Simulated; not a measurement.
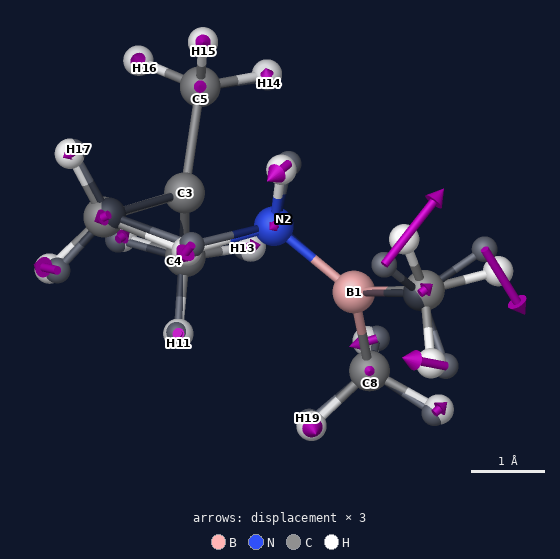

A constrained relaxation of C6H16BN. The starting structure is drawn faded, the final one solid; purple arrows show the displacements, magnified 3 times. The two geometries are superimposed by the best rigid fit.

Style: ball-and-stick. Shown from a free direction.

The reaction that was planned forms N2–H7 and breaks N2–C3, C6–H7 (atoms numbered from 1 in input order).

These are results of an electronic-structure code, RKS PBE0-D4/def2-SVP, not measurements. (held fixed: the distance between atoms 2 (N) and 7 (H), the distance between atoms 2 (N) and 3 (C), the distance between atoms 6 (C) and 7 (H), counting from 1; force threshold 0.08 eV/Å; at most 120 steps)

### What happened in the run?

The largest move after the best rigid fit is that of an H atom, 0.46 Å. By element the largest moves are H 0.46 Å, C 0.09 Å, N 0.04 Å, B 0.03 Å. Among the contacts that change: B–N 1.409 → 1.429 Å, C–H 1.082 → 1.100 Å, B–C 1.598 → 1.583 Å, H–N 1.011 → 1.017 Å. Bond angles that change, for instance: H–C–H 116.6° → 119.9°, C–C–H 79.4° → 76.4°, B–C–H 113.0° → 115.3°. Among other motions, groups turn about B–C by about 20°. The optimiser took 5 steps.

Run time: the PBE0-D4/def2-SVP run behind this (24 atoms in its input) needed 9 s (wall time) on one NVIDIA H100 GPU, with 6 threads (processor not recorded). The GPU was shared, and the program was a development build.
